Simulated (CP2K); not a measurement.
# The network of 60SiO₂–30CaO–10Al₂O₃ (mol %) glass

A 60SiO₂–30CaO–10Al₂O₃ (mol %) glass at 2.69 g/cm³. 87 atoms were melted at 4000 K with the pair potential of Pedone and co-workers (2006) and cooled to 300 K at 60 K/ps. After that cell and atoms were relaxed with PBEsol in CP2K, which took the density from 2.63 to 2.69 g/cm³.

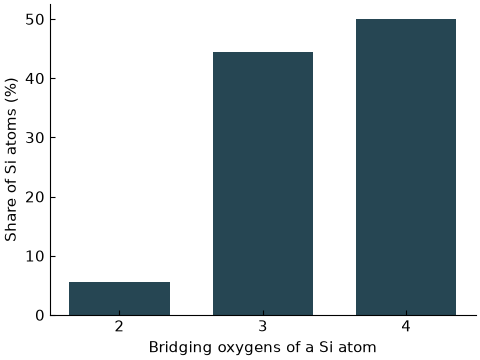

All 18 Si atoms have four oxygen neighbours. Bonds to Ca aren't counted here. An oxygen bridges where it is bound to two or more Si or Al atoms: 42 of the 54 oxygens do, 12 hang on one such atom. On average a Si atom has 3.44 bridging oxygens. Of the 43 pairs of neighbouring units (each a Si or Al atom with its oxygens), 42 share a corner and 1 an edge. Real glass of this kind has fewer aluminium atoms without exactly four oxygens; some of these come from the fast quench.

Unless a measurement is named, the values are calculated.

Run time: 15 min on 8 MPI ranks of Intel Xeon at 2.70GHz, shared host (CP2K, relaxation, PBEsol, Ca3Al2Si6O18, 87 atoms, k-mesh 1×1×1, basis DZVP-MOLOPT-SR-GTH).
